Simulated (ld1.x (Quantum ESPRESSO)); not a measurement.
**An ultrasoft potential for Ti, from input to tests**

Do these settings give a usable potential? It is generated, then checked for transferability, scattering, ghosts and hardness.

Program: ld1.x (Quantum ESPRESSO) 7.5. Reference atom: PBE, scalar-relativistic, spherical and spin-unpolarised. All values are calculated.

**1. Starting point**

Typed settings, in words:

| Property | Result |
| --- | --- |
| element | titanium (Ti, Z = 22) |
| type | ultrasoft |
| frozen core | [Ne] |
| valence charge | 12 |
| reference configuration | 3s2 3p6 3d2 4s2 4p0 |
| partial waves | 3s (bound): rcut 1.85, rcutus 2.10 bohr; 4s (bound): rcut 1.85, rcutus 2.10 bohr; 3p (bound): rcut 1.70, rcutus 1.90 bohr; 4p (bound, empty): rcut 1.70, rcutus 1.90 bohr; 3d (bound): rcut 1.05, rcutus 1.40 bohr; 3d channel at 0.4 Ry: rcut 1.05, rcutus 1.40 bohr |
| local potential | all-electron potential smoothed inside 1.35 bohr (lloc = -2) |
| core correction | not asked for |
| augmentation charge | built from norm-conserving waves at rcut, not smoothed further |

**2. Generation**

Input file Ti.in:

```
 &input
   title='Ti', zed=22., rel=1, dft='PBE', iswitch=3,
   config='[Ar] 3d2 4s2 4p0',
   nld=3, rlderiv=2.30, eminld=-7.0, emaxld=5.0, deld=0.02
 /
 &inputp
   pseudotype=3, tm=.true., lloc=-2, rcloc=1.35,
   nlcc=.false.,
   file_pseudopw='Ti.UPF', file_wfcaegen='ae.wfc', file_wfcncgen='nc.wfc', file_beta='beta', file_chi='chi', file_wfcusgen='us.wfc'
 /
6
3S  1  0   2.00   0.00  1.85  2.10  0.0
4S  2  0   2.00   0.00  1.85  2.10  0.0
3P  2  1   6.00   0.00  1.70  1.90  0.0
4P  3  1   0.00   0.00  1.70  1.90  0.0
3D  3  2   2.00   0.00  1.05  1.40  0.0
3D  3  2   0.00   0.40  1.05  1.40  0.0
 &test
   configts(1)='3s2 3p6 3d2 4s2 4p0'
 /
```

Run with:

```sh
$ ld1.x < Ti.in > Ti.out
```

Output in Ti.out (without the banner and most projector matrices):

```text
     Program LD1 v.7.5
     --------------------------- All-electron run ----------------------------

     Ti
     scalar relativistic calculation

     atomic number is 22.00
     dft =PBE   lsd =0 sic =0 latt =0  beta=0.20 tr2=1.0E-14
     Exchange-correlation= PBE
                           (   1   4   3   4   0   0   0)
     mesh =1177 r(mesh) = 100.37945 a.u. xmin = -7.00 dx = 0.01250
     1 Ry =  13.60569312 eV, c = 137.03599908

     n l     nl                  e(Ry)          e(Ha)          e(eV)
     1 0     1S 1( 2.00)      -357.8563      -178.9282     -4868.8833
     2 0     2S 1( 2.00)       -39.4641       -19.7321      -536.9370
     2 1     2P 1( 6.00)       -32.6525       -16.3262      -444.2596
     3 0     3S 1( 2.00)        -4.6035        -2.3017       -62.6334
     3 1     3P 1( 6.00)        -2.8562        -1.4281       -38.8608
     3 2     3D 1( 2.00)        -0.3130        -0.1565        -4.2588
     4 0     4S 1( 2.00)        -0.3283        -0.1641        -4.4667
     4 1     4P 1( 0.00)        -0.1078        -0.0539        -1.4663

     final scf error:  4.3E-15 reached in  24 iterations

     Etot =   -1707.131133 Ry,    -853.565567 Ha,  -23226.702321 eV

     Ekin =    1721.499962 Ry,     860.749981 Ha,   23422.200193 eV
     Encl =   -4058.485530 Ry,   -2029.242765 Ha,  -55218.508665 eV
     Eh   =     713.696309 Ry,     356.848154 Ha,    9710.332963 eV
     Exc  =     -83.841874 Ry,     -41.920937 Ha,   -1140.726812 eV

     normalization and overlap integrals

     s(1S/1S) =  1.000000  <r> =   0.0696  <r2> =    0.0065  r(max) =   0.0455
     s(2S/2S) =  1.000000  <r> =   0.3249  <r2> =    0.1249  r(max) =   0.2682
     s(2P/2P) =  1.000000  <r> =   0.2899  <r2> =    0.1037  r(max) =   0.2196
     s(3S/3S) =  1.000000  <r> =   1.0069  <r2> =    1.1699  r(max) =   0.8685
     s(3P/3P) =  1.000000  <r> =   1.0860  <r2> =    1.3907  r(max) =   0.9016
     s(3D/3D) =  1.000000  <r> =   1.6171  <r2> =    3.5729  r(max) =   0.9841
     s(4S/4S) =  1.000000  <r> =   3.5139  <r2> =   14.2499  r(max) =   2.9196
     s(4P/4P) =  1.000000  <r> =   4.8655  <r2> =   27.9402  r(max) =   3.7960

     ------------------------ End of All-electron run ------------------------

     --------------------- Generating US pseudopotential ---------------------

      Generating local potential from pseudized AE potential:
      Matching radius rcloc =   1.3500
      Enforcing V''(0)=0 (lloc=-2)

      Local pseudo, rcloc= 1.362 Estimated cut-off energy=    16.87 Ry

      Wfc   3S  rcut= 1.839  Using Troullier-Martins method
      Wfc-us  3S rcutus= 2.083  Estimated cut-off energy=    13.13 Ry

      Wfc   4S  rcut= 1.839  Using Troullier-Martins method
      Wfc-us  4S rcutus= 2.083  Estimated cut-off energy=    27.12 Ry

      Wfc   3P  rcut= 1.706  Using Troullier-Martins method
      Wfc-us  3P rcutus= 1.885  Estimated cut-off energy=    23.91 Ry

      Wfc   4P  rcut= 1.706  Using Troullier-Martins method
      Wfc-us  4P rcutus= 1.885  Estimated cut-off energy=    45.11 Ry

      Wfc   3D  rcut= 1.061  Using Troullier-Martins method
      Wfc-us  3D rcutus= 1.396  Estimated cut-off energy=    58.04 Ry

      Wfc   3D  rcut= 1.061  Using Troullier-Martins method
      Wfc-us  3D rcutus= 1.396  Estimated cut-off energy=    60.93 Ry

     ------------------- End of pseudopotential generation -------------------

     [... the all-electron block is printed once more ...]


     Computing logarithmic derivative in   2.28811

       Warning: n=1, l=0 expected 0 nodes, found 1
       Setting wfc to zero for this iteration
       (This warning will only be printed once per wavefunction)

       Warning: n=3, l=1 expected 1 nodes, found 2
       Setting wfc to zero for this iteration
       (This warning will only be printed once per wavefunction)

       Zero norm: self consistency problem; state:  5 (l=  1, j=0.0)
     Computing logarithmic derivative in   2.28811
     Computing the partial wave expansion
     R is outside the sphere for l=    0 j= 0.00
     R is outside the sphere for l=    0 j= 0.00
     R is outside the sphere for l=    1 j= 0.00
     R is outside the sphere for l=    1 j= 0.00
     R is outside the sphere for l=    2 j= 0.00
     R is outside the sphere for l=    2 j= 0.00

     ---------------------- Testing the pseudopotential ----------------------

     Ti
     scalar relativistic calculation

     atomic number is 22.00   valence charge is 12.00
     dft =PBE   lsd =0 sic =0 latt =0  beta=0.20 tr2=1.0E-14
     mesh =1177 r(mesh) = 100.37945 xmin = -7.00 dx = 0.01250

     n l     nl             e AE (Ry)        e PS (Ry)    De AE-PS (Ry)
     1 0     3S   1( 2.00)       -4.60347       -4.78261        0.17914  !
     2 1     3P   1( 6.00)       -2.85621       -3.03285        0.17664  !
     3 2     3D   1( 2.00)       -0.31302       -0.46878        0.15577  !
     2 0     4S   1( 2.00)       -0.32830       -0.27711       -0.05119  !
     3 1     4P   1( 0.00)       -0.10777       -0.10777        0.00000

     eps = 2.5E-15  iter = 19

     Etot =   -1707.131133 Ry,    -853.565567 Ha,  -23226.702321 eV
     Etotps =  -116.372522 Ry,     -58.186261 Ha,   -1583.328818 eV

     Ekin =      27.765489 Ry,      13.882745 Ha,     377.768728 eV
     Encl =    -227.975633 Ry,    -113.987817 Ha,   -3101.766504 eV
     Ehrt =      91.291752 Ry,      45.645876 Ha,    1242.087557 eV
     Ecxc =     -13.951124 Ry,      -6.975562 Ha,    -189.814713 eV
     Epseu=       6.496995 Ry,       3.248497 Ha,      88.396115 eV

     ---------------------- End of pseudopotential test ----------------------
```

Run time: 6.6 s. Hardware: 1 thread of Intel Xeon Platinum 8488C, shared host. This counts the later configuration tests of the new file too.

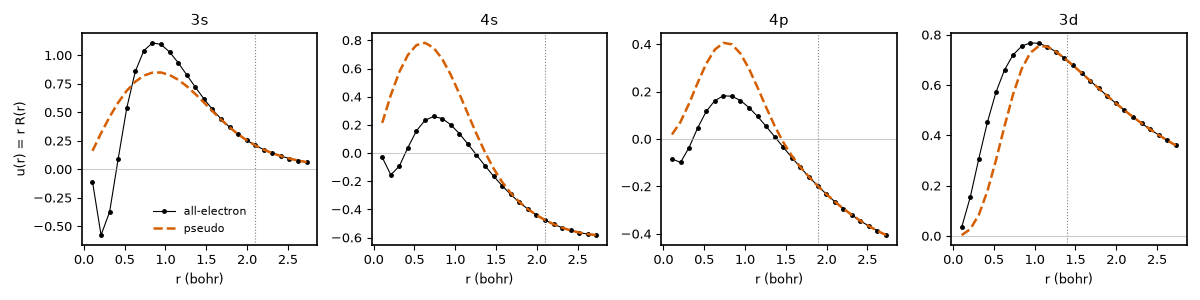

All-electron and pseudo partial waves (3s, 4s, 4p, 3d), with the matching radii dotted. The curves join 26 sampled radii, too few to resolve the innermost nodes.

(Part 1 of 2 ends here.)
